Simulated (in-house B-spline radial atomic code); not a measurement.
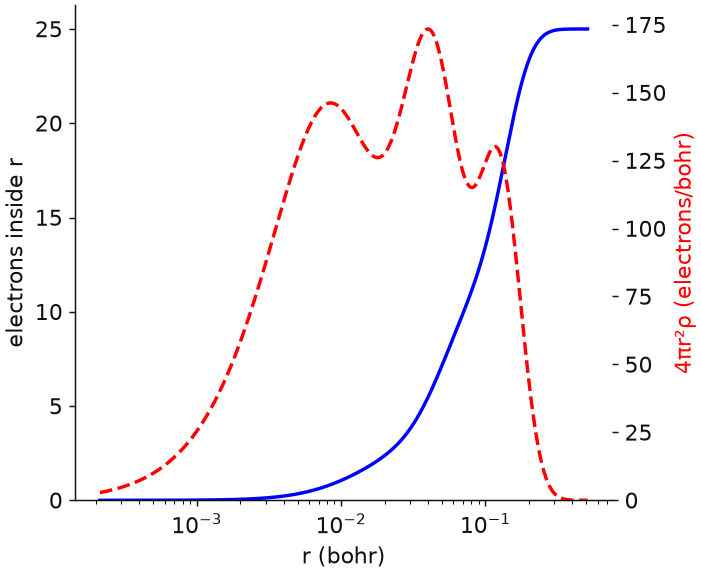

The Pu⁶⁹⁺ ion in the configuration [Ar] 3d7 (open shells shared over both j by 2j + 1). Method: Dirac-Coulomb LDA (Slater, VWN5), spherical fractional occupations, Fermi nucleus, basis-set limit; computed with an in-house B-spline radial code.

```
Z = 94
electrons = 25.0
configuration = [Ar] 3d7
hamiltonian = dirac
method = lda,vwn
spin_polarised = False
nucleus = fermi
rms_radius = 5.8948
mass_number = 244
atomic_mass = 244.064204401
speed_of_light = 137.035999084
```

The plot shows the number of electrons inside radius r (solid) and the radial density 4πr²ρ (dashed).

Q: What does the plot show?

Answer: The count levels off at 25 electrons. Half of them lie within 0.0921 bohr, 90 % within 0.184 bohr and 99 % within 0.264 bohr. The radial density has minima at 0.018 and 0.081 bohr, where the count stands at 2.1 and 11.2; these part the shells that the density resolves.

The calculation behind this took 0.44 s (wall time) on one thread (processor not recorded).
